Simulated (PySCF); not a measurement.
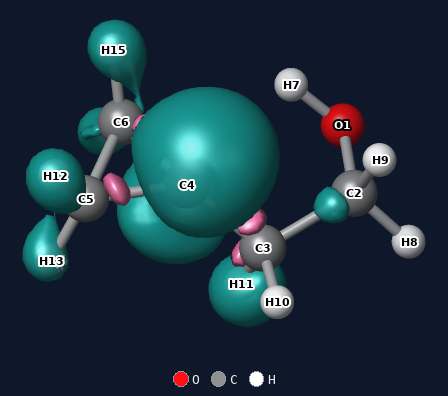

Figure 1: C5H9O (doublet). Isosurfaces of the spin density at +0.02 (teal) and −0.02 e/Å³ (pink), seen at a tilt.

Geometry: GFN2-xTB.

Method: UKS B3LYP, pcH-1 on C H O, non-relativistic, mean-field spin-orbit, GIAO (PySCF 2.14.0, density-fitted response routines).

```xyz
15

O    -1.6268   -0.9572    1.3088
C    -1.8108   -0.6803   -0.0558
C    -0.4829   -0.5551   -0.8213
C     0.3483    0.5462   -0.3003
C     1.7320    0.9572   -0.5428
C     1.2375    0.6520    0.8634
H    -1.0475   -0.2763    1.6722
H    -2.3943   -1.5140   -0.4535
H    -2.3917    0.2447   -0.1856
H    -0.6942   -0.3986   -1.8819
H     0.0551   -1.5111   -0.7212
H     1.9420    1.9928   -0.7759
H     2.4164    0.2696   -1.0292
H     1.5783   -0.2519    1.3604
H     1.1344    1.4901    1.5409
```

**Where is the unpaired spin?**

The unpaired spin (1 electron) lies mostly on C4 (about 0.7), in electrons by Hirshfeld's partition.

The PySCF run behind this (15 atoms in its input) took 78 s of wall time on one thread of Intel Xeon at 2.5 GHz, with a peak memory of 0.96 GiB. The host was shared, so the time is rough.
